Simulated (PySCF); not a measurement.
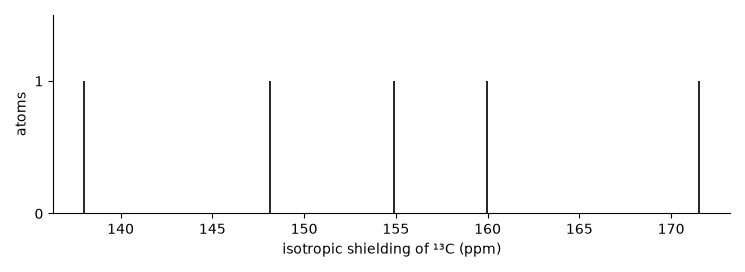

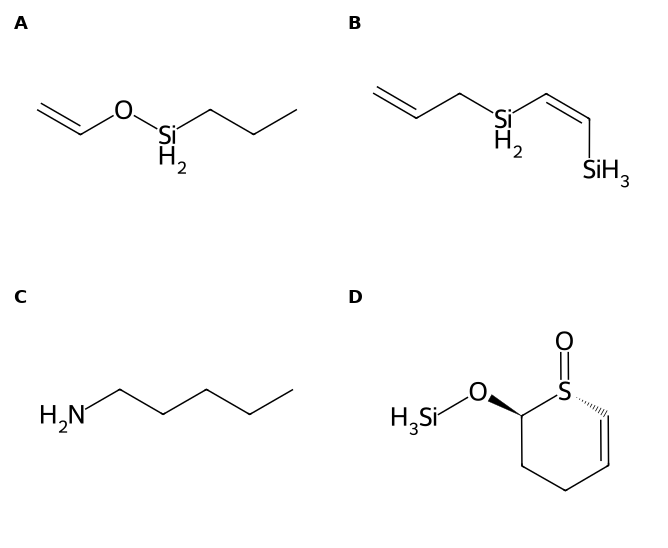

The sticks are computed shieldings of one of the molecules, for one fixed geometry (GFN2-xTB) with near-equal lines merged to their mean. Low shielding means a high chemical shift. Method: GIAO PBE0/pcSseg-1 NMR shielding, non-relativistic, gas phase (PySCF 2.14.0).

> Which molecule gives this pattern?

C, `CCCCCN`. Its 5 C atoms give lines at 138.0, 148.2, 154.9, 160.0, 171.5 ppm.

The geometry is semi-empirical. Around Si such bond lengths and angles can be off by a tenth of an ångström or more and by several degrees, and values that hang on the shape move with them.

Time and hardware: 4 timed runs behind this (PBE0/pcSseg-1 NMR shielding; inputs of 19 atoms) took 23 to 64 s of wall time each, on one thread (processor not recorded).
